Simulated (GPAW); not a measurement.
Property calculation of SnHF₃

- system: SnHF₃
- method: PBE/real-space grid, RKS, scalar-relativistic datasets (GPAW 26.7.0)

The geometry comes from this level: GFN2-xTB.

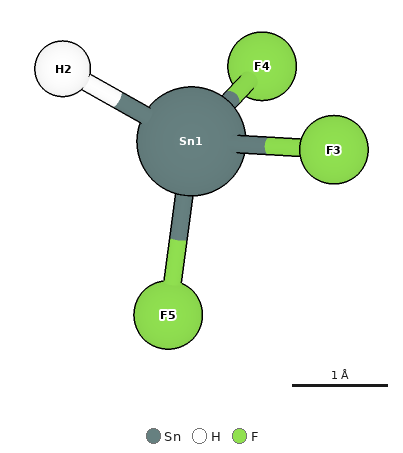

Figure 1. The structure (ball-and-stick view, seen at a tilt; atoms are numbered from 1 in the order of the input). Sticks mark near contacts. Bond lengths as drawn: F–Sn 1.91 Å and H–Sn 1.67 Å.

**The input (calc.py)**
```python
import numpy as np
from ase import Atoms
from ase.units import Debye
from gpaw import GPAW

system = Atoms(["Sn", "H", "F", "F", "F"],
    positions=[[  0.001160,  -0.001910,   0.158480],
               [  0.011060,  -0.016900,   1.830520],
               [  1.723270,   0.009710,  -0.674170],
               [ -0.872260,   1.500970,  -0.641300],
               [ -0.863220,  -1.491870,  -0.673520]])
system.center(vacuum=4.5)

calculator = GPAW(mode="fd", maxiter=150, h=0.18, xc="PBE", txt="-")
system.calc = calculator

energy = system.get_potential_energy()
print(f"Energy                  {energy:.5f} eV")
forces = system.get_forces()
print("Forces (eV/Ang)")
for symbol, f in zip(system.symbols, forces):
    print(f'{symbol:2} {f[0]:9.4f} {f[1]:9.4f} {f[2]:9.4f}')
dipole = system.get_dipole_moment() / Debye
print(f"Dipole: {np.linalg.norm(dipole):.3f} D")
homo, lumo = calculator.get_homo_lumo()
print(f"HOMO                    {homo:.3f} eV")
print(f"LUMO = {lumo:.3f} eV")
print(f"Gap: {lumo - homo:.3f} eV")
```

Machine: 1 thread of Arm Neoverse V1, 24 GiB of memory available, shared host.

Run as:
```bash
python calc.py
```

**What the program printed**
```
__  _  _
 | _ |_)|_||  |
 |__||  | ||/\| - 26.7.0

units:  Angstrom and eV
cores:  1
OpenMP: False

Versions:
  Python: 3.12.14
  ASE:    3.29.0
  Numpy:  2.5.5
  Scipy:  1.18.1
  Libxc:  7.0.0

        _gpaw.cpython-312-aarch64-linux-gnu.so

Input parameters:
  mode=FD(),
  h=0.18,
  maxiter=150,
  xc=XC(name='PBE')

Diagonalizing LCAO Hamiltonian
Converting LCAO to fd mode
        .---------------------------.
       /|                           |
      / |                           |
     /  |                           |
    /   |                           |
   /    |                           |
  /     |                           |
 *      |                           |
 |      |                           |
 |      |        H                  |
 |      |                           |
 |      |       FSn                 |
 |      |             F             |
 |      |      F                    |
 |      .---------------------------.
 |     /                           /
 |    /                           /
 |   /                           /
 |  /                           /
 | /                           /
 |/                           /
 *---------------------------*

Atoms  # Å, Bohr magnetons
|   | symbol |        x |        y |        z |    initial magnetic moments |
|---|--------|----------|----------|----------|-----------------------------|
| 0 |     Sn | 5.373420 | 5.989960 | 5.332650 | ( 0.0000,  0.0000,  0.0000) |
| 1 |      H | 5.383320 | 5.974970 | 7.004690 | ( 0.0000,  0.0000,  0.0000) |
| 2 |      F | 7.095530 | 6.001580 | 4.500000 | ( 0.0000,  0.0000,  0.0000) |
| 3 |      F | 4.500000 | 7.492840 | 4.532870 | ( 0.0000,  0.0000,  0.0000) |
| 4 |      F | 4.509040 | 4.500000 | 4.500650 | ( 0.0000,  0.0000,  0.0000) |

Unit cell  # Å
| periodic |         x |         y |         z |   lengths |    angles |
|----------|-----------|-----------|-----------|-----------|-----------|
|       no | 11.595530 |  0.000000 |  0.000000 | 11.595530 | 90.000000 |
|       no |  0.000000 | 11.992840 |  0.000000 | 11.992840 | 90.000000 |
|       no |  0.000000 |  0.000000 | 11.504690 | 11.504690 | 90.000000 |

Number of symmetries: 1
Symmetry operations  # r_c * U_cc + t_c -> r_c
|   | kind |            matrix            |
|---|------|------------------------------|
| 0 |  E   |  1, 0, 0,  0, 1, 0,  0, 0, 1 |

BZ-sampling:
  Number of BZ points: 1
  Number of IBZ points: 1

  Monkhorst-Pack size: [1, 1, 1]
  Monkhorst-Pack shift: [0, 0, 0]

K-points  # in reciprocal-cell coordinates
|   |                                coordinates |     weight |
|---|--------------------------------------------|------------|
| 0 | (  0.00000000,   0.00000000,   0.00000000) | 1.00000000 |

Uniform wave function grid shape: (np.int64(63), np.int64(67), np.int64(63))
Spin-components: 1 (collinear spins)
Bands:           22
Projectors:      24
Spin-degeneracy: 2
Datatype:        float64

  Storage: CPU
  Wave functions: 46_802_448 bytes (46_802_448 per core)

Parallelization:
  kpt:    1
  domain: 1
  band:   1

Density:
  Valence electrons: 36.0
  Components: 1
  Grid points: [64 68 64]
  Charge: 0.0  # |e|

Potential:
  Grid points: [64 68 64]

species:
  Sn:
    name:    Tin
    Z:       50.0
    valence: 14
    core:    36
    charge:  0.0  # [|e|]
    file:    Sn.PBE.gz
    compensation charges:
      type: gauss
      rc: 0.38  # [Å]
      lmax: 2
    cutoffs:
      filter: 2.23  # [Å]
      core: 2.35  # [Å]
    projectors
    | kind |    occ | energy [eV] | rcut [Å] |
    |------|--------|-------------|----------|
    |   5s |  2.000 |     -10.538 |    1.201 |
    |   5p |  2.000 |      -3.696 |    1.270 |
    |   4d | 10.000 |     -25.845 |    1.185 |
    |    s |        |      16.674 |    1.201 |
    |    p |        |      23.515 |    1.270 |
    |    d |        |       1.367 |    1.185 |

    Using partial waves for Sn as LCAO basis

  H:
    name:    Hydrogen
    Z:       1.0
    valence: 1
    core:    0
    charge:  0.0  # [|e|]
    file:    H.PBE.gz
    compensation charges:
      type: gauss
      rc: 0.15  # [Å]
      lmax: 2
    cutoffs:
      filter: 0.85  # [Å]
      core: 0.53  # [Å]
    projectors
    | kind |    occ | energy [eV] | rcut [Å] |
    |------|--------|-------------|----------|
    |   1s |  1.000 |      -6.494 |    0.476 |
    |    s |        |      20.717 |    0.476 |
    |    p |        |       0.000 |    0.476 |

    Using partial waves for H as LCAO basis

  F:
    name:    Fluorine
    Z:       9.0
    valence: 7
    core:    2
    charge:  0.0  # [|e|]
    file:    F.PBE.gz
    compensation charges:
      type: gauss
      rc: 0.20  # [Å]
      lmax: 2
    cutoffs:
      filter: 1.14  # [Å]
      core: 0.74  # [Å]
    projectors
    | kind |    occ | energy [eV] | rcut [Å] |
    |------|--------|-------------|----------|
    |   2s |  2.000 |     -29.898 |    0.635 |
    |   2p |  5.000 |     -11.110 |    0.635 |
    |    s |        |      -2.687 |    0.635 |
    |    p |        |      16.102 |    0.635 |
    |    d |        |       0.000 |    0.635 |

    Using partial waves for F as LCAO basis

Reference energy: -176165.425825  # eV

eigensolver:
  PPCG
  Converge bands: occupied
  niter=2

density mixing:
  MSR1-Mixer
  Pratt-step length: 0.05
  Maximum mixing coefficient: 0.75
  Old densities: 10
  SVD Regularization: 0.005
  Good broyden scale: 1.0
  Trust region scale: 1.0
  Backstep threshold: 4.0
  History deletion threshold: 6.0
  Fourier metric: weight=20.0, sigma=0.015

occupation numbers:
  # Zero width

FastPoissonSolver using
    Stencil: 6*3+1=19 point O(h^6) finite-difference Laplacian
    FFT axes: []
    FST axes: [np.int64(0), np.int64(2), np.int64(1)]

xc functional:
  name: PBE with 2 nearest neighbor stencil
interpolation: tri-quintic # 5. degree polynomial

Initialization done in: 2.139 s

convergence criteria:
- Maximum [total energy] change in last 3 cyles: 0.0005 eV / valence electron
- Maximum integral of absolute [dens]ity change: 0.0001 electrons / valence electron
- Maximum integral of absolute [eigenst]ate change: 4e-08 eV^2 / valence electron
maximum number of iterations: 150

SCF iterations
|iter     |     time |      energy | eigst |  dens |
|---------|----------|-------------|-------|-------|
|iter:   1| 00:00:03 |  -24.493329 | +0.60 |       |
|iter:   2| 00:00:05 |  -23.767281 | -0.47 | -0.97 |
|iter:   3| 00:00:07 |  -21.563351 | +0.22 | -1.02 |
|iter:   4| 00:00:09 |  -21.527674 | -0.96 | -1.46 |
|iter:   5| 00:00:10 |  -21.519636 | -1.53 | -1.76 |
|iter:   6| 00:00:12 |  -21.520139c| -2.55 | -2.50 |
|iter:   7| 00:00:14 |  -21.520238c| -3.51 | -3.09 |
|iter:   8| 00:00:16 |  -21.520253c| -4.19 | -3.74 |
|iter:   9| 00:00:18 |  -21.520256c| -4.86 | -4.09c|
|iter:  10| 00:00:20 |  -21.520257c| -5.34 | -4.58c|
|iter:  11| 00:00:22 |  -21.520257c| -5.99 | -5.07c|
|iter:  12| 00:00:23 |  -21.520257c| -6.30 | -5.30c|
|iter:  13| 00:00:25 |  -21.520257c| -6.99 | -5.76c|
|iter:  14| 00:00:27 |  -21.520257c| -7.28 | -6.03c|
|iter:  15| 00:00:28 |  -21.520257c| -7.59c| -6.43c|

Converged in 15 steps
SCF loop duration: 26.498 s (1.767 s/step)
Energy contributions relative to reference atoms: (reference = -176165.425825)

Energy contributions:
  Kinetic:          35.686070
  Coulomb:         -35.739066
  Zero:              0.361668
  External:          0.000000
  Xc:              -21.828929
  Entropy:           0.000000
  Spinorbit:         0.000000
  ----------------------------
  Free energy:     -21.520257
  Extrapolated:    -21.520257

dipole moment: (0.004877, -0.008133, 0.770244)  # |e|*Ang

Fermi level: -6.366
Eigenvalues  # (at kpt = [0.000, 0.000, 0.000])
| band index |      eig [eV] | occ [0-2] |
|------------|---------------|-----------|
|          0 |       -29.742 |     2.000 |
|        ... |               |           |
|         10 |       -10.941 |     2.000 |
|         11 |       -10.940 |     2.000 |
|         12 |        -9.744 |     2.000 |
|         13 |        -9.743 |     2.000 |
|         14 |        -9.546 |     2.000 |
|         15 |        -9.543 |     2.000 |
|         16 |        -9.460 |     2.000 |
|         17 |        -9.397 |     2.000 |
|         18 |        -3.335 |     0.000 |
|         19 |        -1.619 |     0.000 |
|         20 |        -1.615 |     0.000 |
|         21 |        -0.174 |     0.000 |

Gap: 6.062 eV
Transition (v -> c):
  (s=0, k=0, n=17, [0.00, 0.00, 0.00]) -> (s=0, k=0, n=18, [0.00, 0.00, 0.00])
No difference between direct/indirect transitions
vacuum-level: 0.000  # V
Energy                  -21.52026 eV

Forces  # eV/Ang
|        x |        y |        z |
|----------|----------|----------|
| -0.03937 |  0.01352 | -0.58629 |  # Sn   0
|  0.00335 | -0.00494 |  0.37841 |  # H    1
|  0.18899 |  0.00708 |  0.08122 |  # F    2
| -0.16240 |  0.08536 |  0.10820 |  # F    3
| -0.09229 | -0.10093 |  0.10359 |  # F    4

Force computation time: 0.122  # s
Forces (eV/Ang)
Sn   -0.0394    0.0135   -0.5863
H     0.0033   -0.0049    0.3784
F     0.1890    0.0071    0.0812
F    -0.1624    0.0854    0.1082
F    -0.0923   -0.1009    0.1036
Dipole: 3.700 D
HOMO                    -9.397 eV
LUMO = -3.335 eV
Gap: 6.062 eV
```

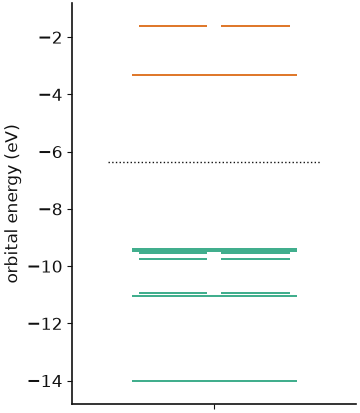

Figure 2. Orbital energies near the frontier; the dotted line parts filled from empty levels, and levels within 0.02 eV of each other stand side by side. Highest filled −9.40 eV, lowest empty −3.33 eV, 6.07 eV apart.

**Results in brief**

| quantity | value |
| --- | --- |
| outcome | converged |
| energy relative to the program's reference atoms | −21.5203 eV |
| largest force | 0.588 eV/Å |
| HOMO | −9.40 eV |
| LUMO | −3.33 eV |
| dipole moment | 3.70 D |
| wall time | 29 s |
| peak memory | 0.87 GiB |
